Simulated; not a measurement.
**Redistribution: CHBr3 + C3H5F → CH2Br2 + C3H4BrF**

Species: CHBr3 (bromoform) `BrC(Br)Br`, singlet; C3H5F (allyl fluoride) `C=CCF`, singlet; CH2Br2 `BrCBr`, singlet; C3H4BrF `FC/C=C\Br`, singlet. The partners trade Br for H; both sit on C, so the bond types are kept.

Shapes, held fixed at every level: PBE0-D4/def2-TZVP. Flexible molecules stand in one conformer, not always the lowest. Programs: an electronic-structure code. Electronic energies: no zero-point or thermal term.

```csv
level,kind,ΔE (kJ/mol),less CCSD(T)/def2-TZVPP
r2SCAN-D4/def2-TZVPP,meta-GGA,-31.1,-2.6
B3LYP-D4/def2-TZVPP,global hybrid,-28.1,+0.4
PBE0-D4/def2-TZVPP,global hybrid,-31.6,-3.1
wB97X-V/def2-TZVPP,range-separated hybrid,-30.3,-1.8
MP2/def2-TZVPP,perturbation theory,-25.0,+3.5
CCSD/def2-TZVPP,coupled cluster or CI,-30.3,-1.8
CCSD(T)/def2-TZVPP,coupled cluster or CI,-28.5,0.0
```

The highest level, CCSD(T)/def2-TZVPP, gives ΔE = -28.5 kJ/mol; the levels span -31.6 to -25.0. The column of differences is taken from that level and isn't an error. No measured value is set beside it here. Relativity is left out for Br unless named. Correlated rows may include outer-core shells of Br, which these sets cover unevenly.

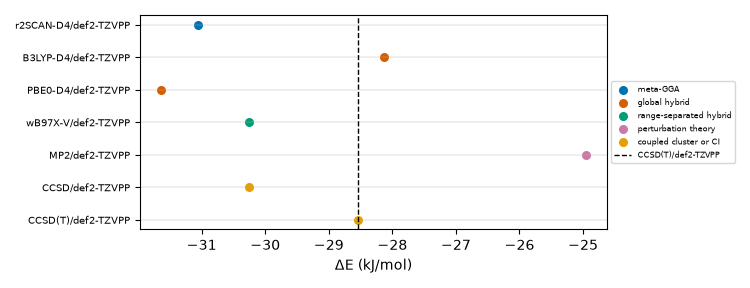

The values of the table, level by level.

Run times: 23 timed runs behind this (inputs of 5 to 9 atoms) took 1.6 s to 3.1 min of wall time each (median 4.8 s), on 1 to 4 threads of various AMD EPYC and Arm Neoverse processors (where recorded). Some hosts were shared, and the program was a development build.
